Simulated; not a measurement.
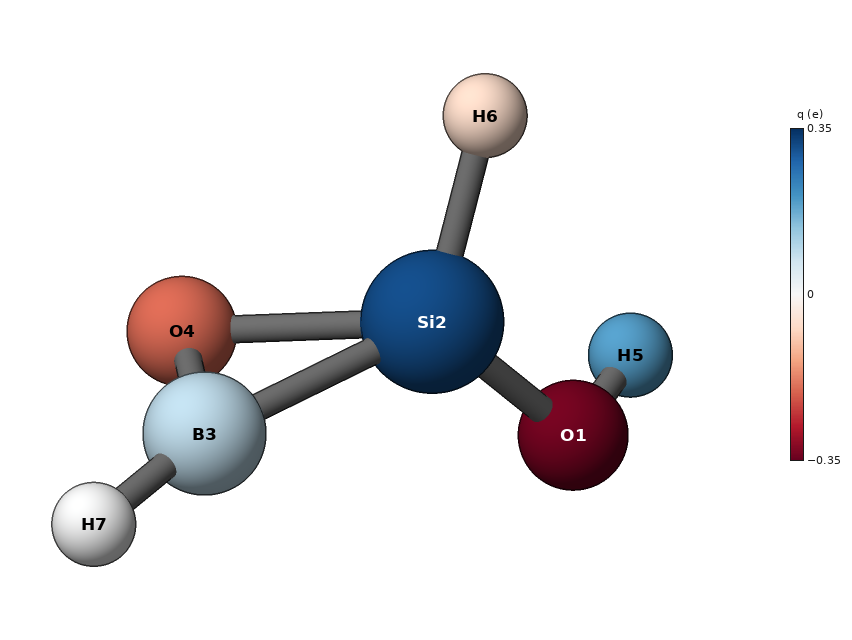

Atoms are coloured by their Mulliken charges. The computed structure is the end point of a PBE-D4/def2-SVP optimisation. No frequency run is at hand to confirm it as a minimum. Properties computed with RKS PBE-D4/def2-SVP.

Give the Mulliken charges atom by atom.

| atom | value (e) |
| --- | --- |
| O1 | −0.33 |
| Si2 | 0.31 |
| B3 | 0.09 |
| O4 | −0.20 |
| H5 | 0.19 |
| H6 | −0.06 |
| H7 | 0.00 |

Mulliken values depend strongly on the basis set and can even reverse the polarity of a bond.

The run behind this (7 atoms in its input) took 9 s (wall time) on 2 threads of Arm Neoverse V1. The host was shared, so the time is rough. The program was a development build.
